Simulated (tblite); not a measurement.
# Run report: C7H9F, nudged elastic band

The run: nudged elastic band of C7H9F. Method and program: GFN2-xTB climbing-image nudged elastic band, gas phase (tblite 0.8.0).

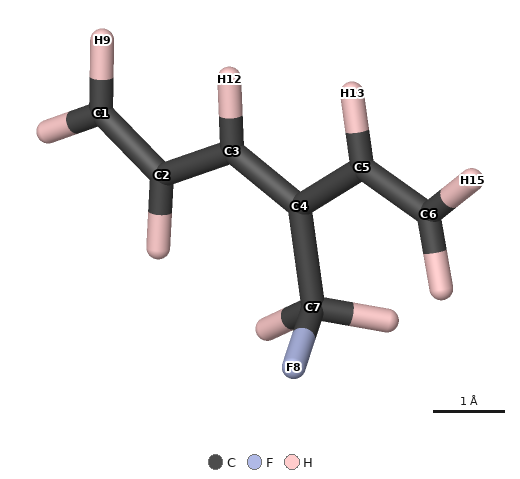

*The structure (stick view, seen at a tilt; atoms are numbered from 1 in the order of the input).*

Bond lengths as drawn: C–C 1.33 to 1.50 Å, C–F 1.38 Å and C–H 1.08 to 1.10 Å.

The input
```
{"job": {"kind": "neb", "xc": "GFN2-xTB", "basis": "xTB", "atoms": [4, 3, 6, 7], "turn": 120}, "charge": 0, "multiplicity": 1}
C      1.996778     0.975457     2.381853
C      1.190884     1.033813     1.322149
C      0.559362    -0.134630     0.769361
C     -0.240982    -0.224824    -0.314162
C     -0.801205    -1.512855    -0.682032
C     -1.654744    -1.740027    -1.677249
C     -0.587961     0.955532    -1.180242
F     -1.932940     1.256424    -1.102872
H      2.219637     0.040431     2.869309
H      2.461245     1.853634     2.795526
H      0.992034     1.993004     0.865752
H      0.766455    -1.050276     1.311082
H     -0.482660    -2.340182    -0.059905
H     -2.030592    -0.960446    -2.316402
H     -2.028385    -2.730258    -1.873240
H     -0.054536     1.861105    -0.884525
H     -0.379390     0.736128    -2.234315
```

The first line tells a small driver script what to run in tblite; the rest is the geometry in Å.

Machine: 1 CPU thread, shared host.

Command:
```bash
OMP_NUM_THREADS=1 python <driver script> task.json out
```

Log
```
image   E - E0 / eV
  0      -0.0000
  1       0.0085
  2       0.0144
  3       0.0124
  4       0.0159
  5       0.0268
  6       0.0314
  7       0.0274
  8       0.0215
```

Results in brief

| quantity | value |
| --- | --- |
| outcome | converged |
| forward barrier | 0.031 eV |
| wall time | 2.7 s |
| peak memory | 0.18 GiB |

Hardware: one thread of Intel Xeon Platinum 8581C. The machine was shared with other jobs.
